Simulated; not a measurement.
**H-CC-Cl chair monolayer in a perpendicular field**

Aim: how the H-CC-Cl chair monolayer screens a field along its normal, and what the field does to its bands. A positive field points along +c.

Calculated with an electronic-structure code; plane-wave DFT, PBE-D3(BJ), built-in PAW (set soft_1); PAW set soft_1.

## Step 1: The structure

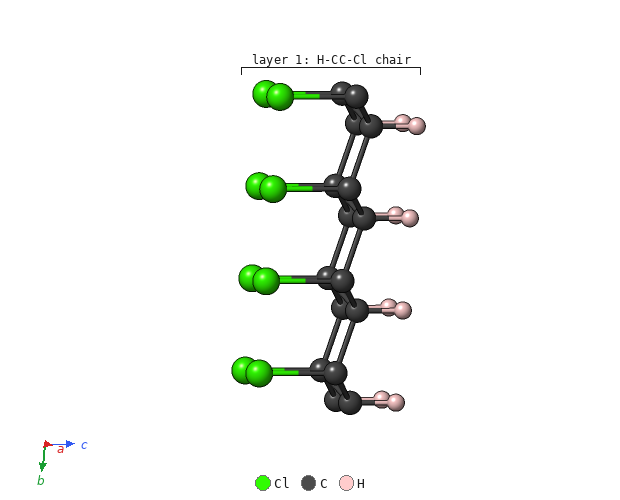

The cell as given, from the side, with the c axis across the page (chlorine green, carbon dark grey, hydrogen pink). 2×4×1 cells are drawn.

The cell holds 4 atoms: 1 Cl, 2 C and 1 H. Cell: a = 2.508 Å, b = 2.508 Å, c = 37.757 Å, α = 90.0°, β = 90.0°, γ = 120.0°. Vacuum lies along c.

## Step 2: Relaxing the slab

The starting cell is a guess, so the in-plane lattice and the atoms are relaxed first, with the slab cut off from its images along the normal.

The input, input.yaml:

```yaml
crystal:
  lattice:
    - [2.508, 0.0, 0.0]
    - [-1.254, 2.1719917127, 0.0]
    - [0.0, 0.0, 37.7566666646]
  atoms:
    - { symbol: Cl, position: [0.6666666667, 0.3333333333, 0.455548689] }
    - { symbol: C, position: [0.6666666667, 0.3333333333, 0.5026926812] }
    - { symbol: C, position: [0.3333333333, 0.6666666667, 0.5161119449] }
    - { symbol: H, position: [0.3333333333, 0.6666666667, 0.544451311] }
  periodic: [true, true, false]
kpoints:
  mp_grid: { grid: [18, 18, 1] }
hamiltonian:
  xc: pbe
  dispersion: d3bj
  pseudopotentials: { kind: paw, paw: { folder: soft_1 } }
scf:
  occupations: { method: fermi_dirac, width: 0.05 }
  convergence: { dr2_threshold: 1.0e-09 }
relax:
  f_tol: 0.004
  max_steps: 90
  cell: {}
output:
  write_potential: true
  write_density: true
  volumetric_format: npy
```

Command:

```console
$ dft run input.yaml --threads 2 --pin off --max-ram 3072MiB --backend cpu --events-out ev --progress --plain --runs-dir out
```

Numbers of over 12 decimals in the logs are rounded to 6 here.

Log:

```text
Warning: relax.cell: scf.convergence.dr2_threshold = 1e-9 eV is looser than the 2.24214562447e-10 eV advised for a relaxation that steers and ends on the stress (1e-10 eV for each atom of the cell: 4, times the square of relax.cell.stress_2d_tol = 0.05 N/m over 13.4 Å (the atoms' height at the walk's start and 5 Å past either face), 3.743e-2 GPa, over a crystal's default 0.05). What an SCF threshold leaves in a stress goes as its square root, and in the free energy as the threshold itself, and one threshold admits the most on a small cell: [figures from the program's tests cut] Set scf.convergence.dr2_threshold to 2.24214562447e-10 eV or tighter. [rest of the remark cut]
Engine: dft, aarch64-unknown-linux-gnu
Pseudopotentials: kind: paw
Pseudopotential: Cl, paw, valence charge 7, recommended cutoff 420 eV (normal), soft_1/Cl.paw
Pseudopotential: C, paw, valence charge 4, recommended cutoff 420 eV (normal), soft_1/C.paw
Pseudopotential: H, paw, valence charge 1, recommended cutoff 420 eV (normal), soft_1/H.paw
Functional definition: PBE
  parameter kappa = 0.804
  parameter beta = 0.066725
  exchange = pbe_x(kappa = kappa, mu = beta*pi^2/3)
  correlation = pbe_c(beta = beta)
Crystal: 4 atoms, lattice volume = 205.674 Å³
Basis set: ecut = 420 eV, 4021 PW (Γ), exchange–correlation on 36×36×512 points (8 copies of the dense FFT grid, shifted against one another)
Bands: 12, of which v1, the nominal top of the filled ones, is band 8 counted from 1 (7 counted from 0)
Symmetry: 6 space group operations
Space group: P3m1 (ITA 156), of the structure as read, at distance tolerance 5.9e-5 Å
k-points: 37 of 324 (time reversal used)
Non-local potential: Cl, projectors of the file, l = 0: 2, l = 1: 2, l = 2: 1
Non-local potential: C, projectors of the file, l = 0: 2, l = 1: 2, l = 2: 1
Non-local potential: H, projectors of the file, l = 0: 2, l = 1: 1
PAW form: soft (Blöchl's): semilocal exchange-correlation on the pseudo side does not see the compensation charge
PAW one-centre angular grid: Cl, 110 points (default); XC on 64 Gauss nodes
PAW one-centre angular grid: C, 110 points (default); XC on 64 Gauss nodes
PAW one-centre angular grid: H, 110 points (default); XC on 64 Gauss nodes
Initial density: superposition of atomic densities (neutral atoms: chi_scale 0, normalization atom)
Initial wavefunctions: pseudopotential atomic-orbital guess
Functional: x = pbe(κ = 0.804, μ = 0.219515), c = pbe(β = 0.066725)
SCF iter   1: F=—  HF=-1596.365229 eV  |F-HF|=—  |Δ(HF+E_count)|=         —  Δρ=4.47e-2  dr2=4.31e0  ethr=3.10e-3  ⟨swp⟩=15.6  Hψ=5885  notcnv=0
preconditioner: auto → LDOS  [metal: Δε(μ)=0.031 eV  Ē_g=14.861 eV  σ=0.050 eV  W_gap=0.15  n_scr=20 (ndim 8)  ℏωp=10.2 eV  f_vac=0.810  D(μ)=0.81/eV (n_scr^D=10)  β→1.0]
SCF iter   2: F=—  HF=-1595.176074 eV  |F-HF|=—  |Δ(HF+E_count)|=    1.19e0  Δρ=1.82e-2  dr2=6.23e-1  ethr=3.10e-3  ⟨swp⟩=5.4  Hψ=1771  notcnv=0
SCF iter   3: F=—  HF=-1595.053838 eV  |F-HF|=—  |Δ(HF+E_count)|=   1.22e-1  Δρ=6.83e-3  dr2=1.28e-1  ethr=3.10e-3  ⟨swp⟩=3.5  Hψ=1423  notcnv=0
SCF iter   4: F=—  HF=-1595.025371 eV  |F-HF|=—  |Δ(HF+E_count)|=   2.85e-2  Δρ=1.08e-3  dr2=1.87e-2  ethr=7.99e-4  ⟨swp⟩=3.9  Hψ=996  notcnv=0  defer=1
SCF iter   5: F=—  HF=-1595.022948 eV  |F-HF|=—  |Δ(HF+E_count)|=   2.42e-3  Δρ=4.78e-4  dr2=2.94e-3  ethr=1.17e-4  ⟨swp⟩=4.8  Hψ=1007  notcnv=0  defer=2
SCF iter   6: F=—  HF=-1595.022741 eV  |F-HF|=—  |Δ(HF+E_count)|=   2.08e-4  Δρ=2.60e-4  dr2=2.46e-4  ethr=1.84e-5  ⟨swp⟩=4.1  Hψ=985  notcnv=0  defer=4
SCF iter   7: F=—  HF=-1595.022696 eV  |F-HF|=—  |Δ(HF+E_count)|=   4.47e-5  Δρ=6.81e-5  dr2=7.42e-5  ethr=1.54e-6  ⟨swp⟩=3.8  Hψ=1115  notcnv=0
SCF iter   8: F=—  HF=-1595.022672 eV  |F-HF|=—  |Δ(HF+E_count)|=   2.39e-5  Δρ=2.11e-5  dr2=1.96e-5  ethr=4.64e-7  ⟨swp⟩=1.8  Hψ=543  notcnv=0
SCF iter   9: F=—  HF=-1595.022675 eV  |F-HF|=—  |Δ(HF+E_count)|=   3.01e-6  Δρ=8.50e-6  dr2=1.07e-6  ethr=1.23e-7  ⟨swp⟩=2.5  Hψ=648  notcnv=0
SCF iter  10: F=—  HF=-1595.022695 eV  |F-HF|=—  |Δ(HF+E_count)|=   2.01e-5  Δρ=5.93e-6  dr2=1.91e-7  ethr=6.69e-9  ⟨swp⟩=3.3  Hψ=926  notcnv=0
SCF iter  11: F=—  HF=-1595.022695 eV  |F-HF|=—  |Δ(HF+E_count)|=   1.82e-8  Δρ=6.49e-7  dr2=1.63e-9  ethr=1.19e-9  ⟨swp⟩=3.1  Hψ=767  notcnv=0  defer=1
SCF iter  12: F=-1595.022695 eV  HF=-1595.022695 eV  |F-HF|=2.44e-10  |Δ(HF+E_count)|=   8.24e-9  Δρ=1.73e-7  dr2=9.37e-11  ethr=6.25e-12  ⟨swp⟩=12.6  Hψ=3724  notcnv=0
SCF 1 converged in 12 iterations: F = -1595.022695 eV  dr2 = 9.37e-11
  greatest PAW one-centre occupation: 0.919 electrons in one spin orbital (limit 2), on the Cl atom at site 0 (counted from 0), in its partial waves of l = 0
relax step   1: F+E_penalty+E_count = -1595.02269524 eV  Δ(F+E_penalty+E_count) = +0.000e0 eV  max|allowed force component| = 2.579e0 eV/Å  Δτ_max = 0.0000 Å  P = +28.763 N/m  Ω = 205.674 Å³  fix = [c, alpha, beta]  reactions: c +0.000 N/m  (12 SCF iters, accepted)
Crystal: 4 atoms, lattice volume = 226.210 Å³
Basis set: ecut = 420 eV, 4537 PW (Γ), exchange–correlation on 36×36×512 points (8 copies of the dense FFT grid, shifted against one another)
Initial density: handed on by an earlier stage of this run
Initial wavefunctions: those handed on with the density
SCF iter   1: F=—  HF=-1595.810521 eV  |F-HF|=—  |Δ(HF+E_count)|=         —  Δρ=8.20e-3  dr2=6.97e-1  ethr=3.10e-3  ⟨swp⟩=10.4  Hψ=4021  notcnv=0
preconditioner: auto → LDOS  [insulator: Δε(μ)=0.276 eV  Ē_g=13.766 eV  σ=0.050 eV  W_gap=0.88  n_scr=20 (ndim 8)  ℏωp=9.9 eV  f_vac=0.809  D(μ)=0.04/eV (n_scr^D=2)  ε∞_Penn≈1.5  β→1.0]
SCF iter   2: F=—  HF=-1596.137677 eV  |F-HF|=—  |Δ(HF+E_count)|=   3.27e-1  Δρ=1.56e-2  dr2=6.67e0  ethr=3.10e-3  ⟨swp⟩=5.7  Hψ=1681  notcnv=0  defer=2  recentre
SCF iter   3: F=—  HF=-1595.731245 eV  |F-HF|=—  |Δ(HF+E_count)|=   4.06e-1  Δρ=3.93e-3  dr2=2.34e-1  ethr=3.10e-3  ⟨swp⟩=4.9  Hψ=1442  notcnv=0
SCF iter   4: F=—  HF=-1595.706814 eV  |F-HF|=—  |Δ(HF+E_count)|=   2.44e-2  Δρ=5.64e-4  dr2=4.19e-3  ethr=1.46e-3  ⟨swp⟩=3.4  Hψ=1035  notcnv=0
SCF iter   5: F=—  HF=-1595.706993 eV  |F-HF|=—  |Δ(HF+E_count)|=   1.79e-4  Δρ=2.68e-4  dr2=5.95e-4  ethr=2.62e-5  ⟨swp⟩=3.5  Hψ=1137  notcnv=0
SCF iter   6: F=—  HF=-1595.706928 eV  |F-HF|=—  |Δ(HF+E_count)|=   6.50e-5  Δρ=1.37e-4  dr2=5.13e-4  ethr=3.72e-6  ⟨swp⟩=3.3  Hψ=945  notcnv=0
SCF iter   7: F=—  HF=-1595.706914 eV  |F-HF|=—  |Δ(HF+E_count)|=   1.43e-5  Δρ=9.79e-5  dr2=3.47e-4  ethr=3.21e-6  ⟨swp⟩=1.4  Hψ=494  notcnv=0
SCF iter   8: F=—  HF=-1595.706898 eV  |F-HF|=—  |Δ(HF+E_count)|=   1.64e-5  Δρ=3.58e-5  dr2=2.05e-5  ethr=2.17e-6  ⟨swp⟩=1.8  Hψ=510  notcnv=0
[...]
relax step   7: F+E_penalty+E_count = -1595.92186625 eV  Δ(F+E_penalty+E_count) = -4.109e-6 eV  max|allowed force component| = 1.686e-3 eV/Å  Δτ_max = 0.0003 Å  P = +0.000 N/m  Ω = 245.728 Å³  energy of the carried Pulay correction = -9.981e-3 eV  fix = [c, alpha, beta]  reactions: c +0.000 N/m  (5 SCF iters, accepted)
relax step   8: F+E_penalty+E_count = -1595.95044948 eV  Δ(F+E_penalty+E_count) = -2.858e-2 eV  max|allowed force component| = 1.416e-2 eV/Å  Δτ_max = 0.0000 Å  P = +0.658 N/m  Ω = 245.728 Å³  fix = [c, alpha, beta]  reactions: c +0.000 N/m  stress off target by 6.58e-1 N/m on what of the cell is left free  SCF on the basis re-selected at this cell (its energy is not comparable with the rows above)  (9 SCF iters)
relax step   9: F+E_penalty+E_count = -1595.95086113 eV  Δ(F+E_penalty+E_count) = -4.117e-4 eV  max|allowed force component| = 7.047e-3 eV/Å  Δτ_max = 0.0004 Å  P = +0.232 N/m  Ω = 246.542 Å³  energy of the carried Pulay correction = -1.893e-4 eV  fix = [c, alpha, beta]  reactions: c +0.000 N/m  (7 SCF iters, accepted)
relax step  10: F+E_penalty+E_count = -1595.95058923 eV  Δ(F+E_penalty+E_count) = +2.719e-4 eV  max|allowed force component| = 1.514e-1 eV/Å  Δτ_max = 0.0022 Å  P = -0.022 N/m  Ω = 247.012 Å³  energy of the carried Pulay correction = -3.006e-4 eV  fix = [c, alpha, beta]  (7 SCF iters, rejected (line search))
relax step  11: F+E_penalty+E_count = -1595.95087290 eV  Δ(F+E_penalty+E_count) = -1.177e-5 eV  max|allowed force component| = 3.394e-3 eV/Å  Δτ_max = 0.0001 Å  P = +0.110 N/m  Ω = 246.777 Å³  energy of the carried Pulay correction = -2.447e-4 eV  fix = [c, alpha, beta]  reactions: c +0.000 N/m  (7 SCF iters, accepted)
relax step  12: F+E_penalty+E_count = -1595.95084221 eV  Δ(F+E_penalty+E_count) = +3.069e-5 eV  max|allowed force component| = 3.333e-5 eV/Å  Δτ_max = 0.0001 Å  P = +0.000 N/m  Ω = 246.988 Å³  energy of the carried Pulay correction = -2.948e-4 eV  fix = [c, alpha, beta]  reactions: c +0.000 N/m  (6 SCF iters, accepted)
iter 1 solved again at ethr=4.06e-6 eV; its pass at ethr=3.10e-3 eV (dr2=6.50e-4 eV) is discarded
SCF iter   1: F=—  HF=-1595.950421 eV  |F-HF|=—  |Δ(HF+E_count)|=         —  Δρ=4.18e-5  dr2=1.81e-7  ethr=4.06e-6  ⟨swp⟩=4.2  Hψ=6416  notcnv=0
eigensolver tolerance schedule: the retry pair's looser diagonalisation over-reported the residual by 3586.75 of it (diagonalisation noise at an unbounded share of the residual, at the tolerance the schedule requests for it); recorded, not acted on — ethr = c·dr2/N_el stays at c = 1.0e-1
preconditioner: auto → Resta (q_TF=auto, 1.729 Å⁻¹)  ε∞=1.5  [insulator: Δε(μ)=0.412 eV  Ē_g=12.835 eV  σ=0.050 eV  W_gap=0.97  n_scr=20 (ndim 8)  ℏωp=9.5 eV  f_vac=0.824  D(μ)=0.01/eV (n_scr^D=0)  ε∞_Penn≈1.5  vacuum switching on, ρ_ref=1.2e-2 e/Å³]
SCF iter   2: F=—  HF=-1595.950894 eV  |F-HF|=—  |Δ(HF+E_count)|=   4.73e-4  Δρ=2.14e-5  dr2=1.65e-7  ethr=1.13e-9  ⟨swp⟩=5.0  Hψ=1475  notcnv=0
SCF iter   3: F=—  HF=-1595.950992 eV  |F-HF|=—  |Δ(HF+E_count)|=   9.76e-5  Δρ=1.45e-5  dr2=3.36e-8  ethr=1.03e-9  ⟨swp⟩=2.5  Hψ=651  notcnv=0
SCF iter   4: F=—  HF=-1595.951093 eV  |F-HF|=—  |Δ(HF+E_count)|=   1.01e-4  Δρ=6.10e-6  dr2=4.50e-8  ethr=2.10e-10  ⟨swp⟩=3.8  Hψ=1017  notcnv=0
SCF iter   5: F=—  HF=-1595.951127 eV  |F-HF|=—  |Δ(HF+E_count)|=   3.42e-5  Δρ=1.58e-6  dr2=7.84e-9  ethr=2.10e-10  ⟨swp⟩=3.1  Hψ=695  notcnv=0
SCF iter   6: F=—  HF=-1595.951131 eV  |F-HF|=—  |Δ(HF+E_count)|=   3.64e-6  Δρ=7.20e-7  dr2=1.47e-9  ethr=4.90e-11  ⟨swp⟩=3.1  Hψ=768  notcnv=0
iter 7 met the thresholds in force, and the SCF goes on: an eigenvalue changes by 4.06 meV, over its tolerance of 1.16 meV (output.eigenvalues, Limitations)
SCF iter   7: F=-1595.951132 eV  HF=-1595.951132 eV  |F-HF|=5.45e-8  |Δ(HF+E_count)|=   1.51e-6  Δρ=3.88e-7  dr2=5.85e-10  ethr=6.25e-12  ⟨swp⟩=17.2  Hψ=4220  notcnv=0
SCF iter   8: F=-1595.951132 eV  HF=-1595.951132 eV  |F-HF|=1.28e-9  |Δ(HF+E_count)|=   5.36e-8  Δρ=4.40e-8  dr2=3.08e-11  ethr=3.66e-12  ⟨swp⟩=9.1  Hψ=3370  notcnv=0
SCF 13 converged in 8 iterations: F = -1595.951132 eV  dr2 = 3.08e-11
relax step  13: F+E_penalty+E_count = -1595.95113219 eV  Δ(F+E_penalty+E_count) = -2.900e-4 eV  max|allowed force component| = 9.743e-5 eV/Å  Δτ_max = 0.0000 Å  P = +0.002 N/m  Ω = 246.988 Å³  fix = [c, alpha, beta]  reactions: c +0.000 N/m  stress off target by 2.20e-3 N/m on what of the cell is left free  SCF on the basis re-selected at this cell (its energy is not comparable with the rows above)  (8 SCF iters)
basis re-selected at this cell: Δ(F+E_penalty+E_count) = -2.900e-4 eV, ΔP = +0.002 N/m vs the last step (what re-selecting the basis moved, of the pressure what is left beyond the Pulay correction that the steps carried, after the strain that the cell walked since its last selection, with what the two solves' SCF thresholds leave and, on support functions, any second-order correction that the steps lacked; it is no m [...]
SCF converged after 8 iterations
an eigenvalue changed by more than its tolerance at an iteration that met the thresholds in force, so the SCF went on 1 time: the last check found none over its tolerance
Free energy (F): -1595.951132 eV
Harris-Foulkes:  -1595.951132 eV  (|F-HF|=1.28e-9)
Internal energy: -1595.950930 eV  (E = F + TS)
E sigma→0 (E₀):  -1595.951031 eV
Entropy (-TS):   -0.000202 eV (-0.050 meV/atom)
Fermi energy:    -2.188821 eV
--- Per-component energies (eV) ---
  E_band       = -186.257939
  E_kinetic    = 340.740984
  E_local      = -28841.093679  (includes V_loc(G=0)·N_el)
  E_nonlocal   = 77.624556
  E_hartree    = 14249.277775
  E_xc         = -210.363147
  E_vxc        = -243.971336  (∫ρ·V_xc dr)
  E_paw        = -858.901754  (= ΣΔE_a)
  E_vpaw       = -18.113475  (= ΣTr[D̂ρ^β])
  E_aug_tail   = -0.000974  (compensation charges beyond the density's cutoff)
  E_ewald      = 13647.222685
  E_disp       = -0.457377  (pairwise vdW)
  E_smearing   = -0.000202  (= −TS)
  E_closure    = 0.000000  (closes the sum)
  Σ components = -1595.951132   (vs F -1595.951132, Δ=0.00e0)
--- Forces (eV/Å), atoms counted from 1 ---
  atom   1  Cl    -0.00000000    -0.00000000    -0.00000858
  atom   2  C      0.00000000     0.00000000    -0.00001084
  atom   3  C     -0.00000000    -0.00000000     0.00009750
  atom   4  H      0.00000000     0.00000000    -0.00007781
  max |Σ_I F_I| component: 2.60e-7 eV/Å
--- 2D stress c σ (N/m, compression-positive) ---
        0.002201      -0.000000       0.000000
       -0.000000       0.002201      -0.000000
        0.000000      -0.000000       0.000000
  P = ½ c Tr σ = 0.0022 N/m
--- Band table (eV; the first three rows and the last of 37) ---
  k-point 0: bands = [... 4 lower, -6.7189, -6.7189, -2.4088, -2.4088, -1.9994, -0.9521, -0.5493, -0.0826]
  k-point 1: bands = [... 4 lower, -7.0442, -6.8310, -2.7012, -2.4596, -1.9251, -0.8706, -0.4716, -0.0136]
  k-point 2: bands = [... 4 lower, -7.8601, -7.1302, -3.4465, -2.6100, -1.7049, -0.6315, -0.2785, 0.1662]
  k-point 36: bands = [... 4 lower, -10.5030, -9.1086, -7.8432, -7.2780, 1.2104, 2.2446, 4.0437, 5.4497]
  the weakly bound empty levels are not read free of the cell's end (no_gap_told)
--- Relaxed structure (11 steps of the walk, 10 accepted, 2 SCFs on fresh bases) ---
  F+E_penalty+E_count = -1595.95113219 eV   max|allowed force component| = 9.743e-5 eV/Å   (the final SCF, on the basis selected at the relaxed cell)
  cell:  # Å, volume = 246.9877 Å³
    - [2.748372, 0, 0]
    - [-1.374186, 2.380160, 0]
    - [0, 0, 37.7566666646]
  atoms:
    - { symbol: Cl, position: [0.666667, 0.333333, 0.456208] }
    - { symbol: C, position: [0.666667, 0.333333, 0.502836] }
    - { symbol: C, position: [0.333333, 0.666667, 0.515251] }
    - { symbol: H, position: [0.333333, 0.666667, 0.544509] }
```

Wall time 73 s (2 threads of Arm Neoverse V1, shared host); peak memory 0.49 GiB; 2.4 min of CPU time.

Relaxation path:

```tsv
step	energy less that of the first step (eV)	largest force component (eV/Å)	volume (Å³)
1	0.0000	2.5794	205.67
2	-0.6842	1.1930	226.21
3	-0.8829	0.6258	241.32
4	-0.8952	0.4224	245.39
5	-0.8990	0.0856	245.81
6	-0.8992	0.0108	245.74
7	-0.8992	0.0017	245.73
8*	-0.9278	0.0142	245.73
9	-0.9282	0.0070	246.54
10	-0.9279	0.1514	247.01
11	-0.9282	0.0034	246.78
12	-0.9281	0.0000	246.99
13*	-0.9284	0.0001	246.99
```

Relaxation steps marked * repeat the geometry before them on a plane-wave basis chosen anew for their cell, so energy and pressure can jump there. Relaxation step 10 was tried and not accepted.

The run keeps the 6 symmetry operations that it works with, so distortions that break them were not tested.

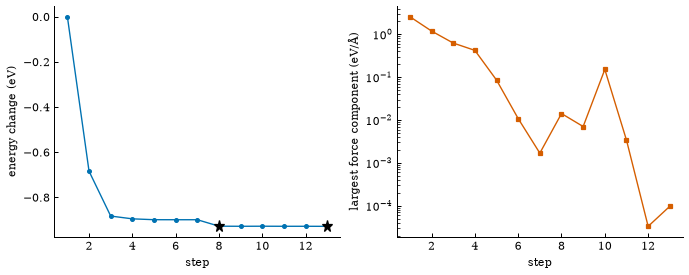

Energy and largest force along the relaxation. Stars mark steps on a basis chosen anew.

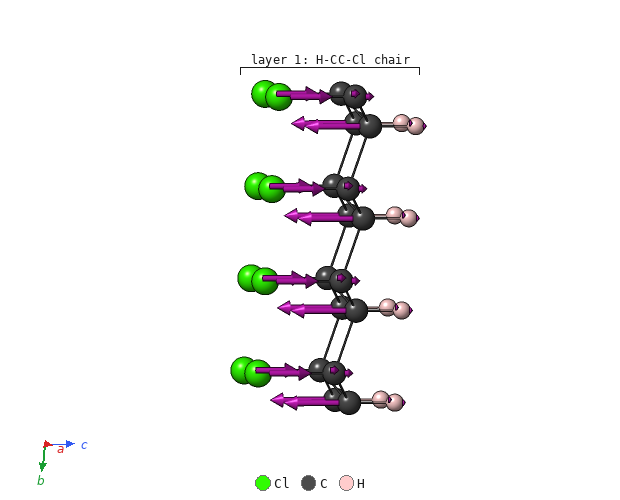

Displacements in the relaxation, exaggerated, measured against the changing cell; the longest in the cell stands for 0.03 Å. 2×4×1 cells are drawn.

```tsv
cell as run	before	after	change
a (Å)	2.508	2.748	+9.6 %
b (Å)	2.508	2.748	+9.6 %
```

The atoms that moved most (Å, along periodic axes as changes of fractional coordinates times the final cell, across vacuum about the mean position):

```tsv
atom	dx	dy	dz	length
C3	0.000	0.000	-0.033	0.033
Cl1	0.000	0.000	0.025	0.025
C2	0.000	0.000	0.005	0.005
```

Numbers from this step:

```yaml
energy_at_zero_smearing: -1595.9510 eV
```

The lattice constant a goes from 2.508 to 2.748 Å.

[end of part 1 of 2]

[Logs are printed without paths, hosts, clocks, repeated set-up lines and the standing remarks that a program may print on its own settings, such as how far it seeks lower states.]

[Hosts, paths, dates, database ids (printed as entryN), source tags and the programs' standing remarks are cut or masked in the printed files.]

[Maps of the electrostatic potential energy from the program leave out the sawtooth potential of an applied field or a dipole correction, so their vacuum need not be flat; planar profiles and work functions include it.]
